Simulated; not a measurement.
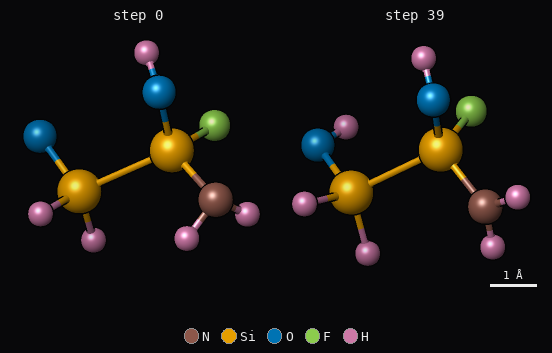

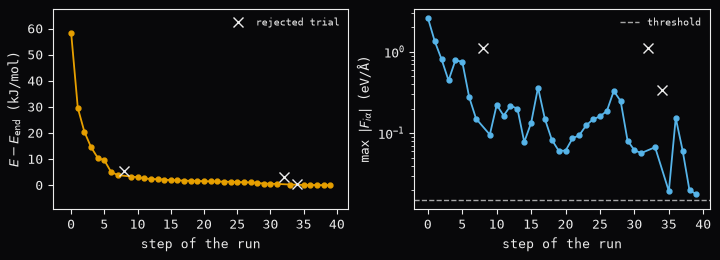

First and last geometry of a relaxation of Si2NH6O2F, with the history of the run. A ball-and-stick model, seen at a tilt.

The run was meant to prepare an end point of a later path (inversion) calculation, from a guessed geometry; whether the relaxed structure still is that end point isn't judged here.

These are results of RKS r2SCAN/6-31G*, not measurements. (no spin polarisation; force threshold 0.015 eV/Å; at most 40 steps)

What do the curves and the structures tell?

Answer. The relaxation stopped without meeting its thresholds, so the last structure isn't shown to be converged. It used up its limit of 40 steps. An H atom moves most after the best rigid fit: 1.52 Å. By element the largest moves are H 1.52 Å, F 0.53 Å, O 0.38 Å, N 0.37 Å, Si 0.17 Å. Among the contacts that change: H–O 1.023 → 0.967 Å, Si–Si 2.378 → 2.331 Å, H–N 1.055 → 1.013 Å, H–Si 1.452 → 1.486 Å. Bond angles that change, for instance: Si–N–H 104.8° → 123.0°, Si–N–H 103.1° → 120.9°, H–N–H 103.0° → 112.6°. Among other motions, groups turn about O–Si by about 55°, Si–Si by about 25°. The energy falls by 58.3 kJ/mol in 36 accepted moves (39 points after the start). The largest force component goes from 2.6 to 0.018 eV/Å. The line search rejected the trial steps at points 8, 32, 34 of the run, counted from 0. Cost: 89 s on 2 threads of Intel(R) Xeon(R) 6975P-C (Granite Rapids), with other jobs on the host, peak memory 0.22 GiB.

| step | E − E(0), kJ/mol | largest force component, eV/Å | note |
| --- | --- | --- | --- |
| 0 | 0.00 | 2.6127 |  |
| 1 | -28.70 | 1.3490 |  |
| 2 | -37.91 | 0.8052 |  |
| 3 | -43.75 | 0.4447 |  |
| 4 | -47.81 | 0.7885 |  |
| 5 | -48.78 | 0.7537 |  |
| 6 | -53.16 | 0.2778 |  |
| 7 | -54.40 | 0.1509 |  |
| 8 | -52.95 | 1.1214 | rejected |
| 9 | -54.98 | 0.0961 |  |
| 10 | -55.21 | 0.2238 |  |
| 12 | -55.91 | 0.2170 |  |
| 13 | -56.00 | 0.2013 |  |
| 15 | -56.36 | 0.1344 |  |
| 16 | -56.39 | 0.3636 |  |
| 18 | -56.60 | 0.0832 |  |
| 19 | -56.66 | 0.0611 |  |
| 21 | -56.82 | 0.0863 |  |
| 22 | -56.87 | 0.0948 |  |
| 24 | -56.99 | 0.1485 |  |
| 25 | -57.07 | 0.1614 |  |
| 27 | -57.23 | 0.3305 |  |
| 28 | -57.39 | 0.2484 |  |
| 30 | -57.73 | 0.0617 |  |
| 31 | -57.80 | 0.0572 |  |
| 33 | -58.05 | 0.0674 |  |
| 34 | -57.92 | 0.3435 | rejected |
| 36 | -58.22 | 0.1544 |  |
| 37 | -58.24 | 0.0614 |  |
| 39 | -58.27 | 0.0179 |  |
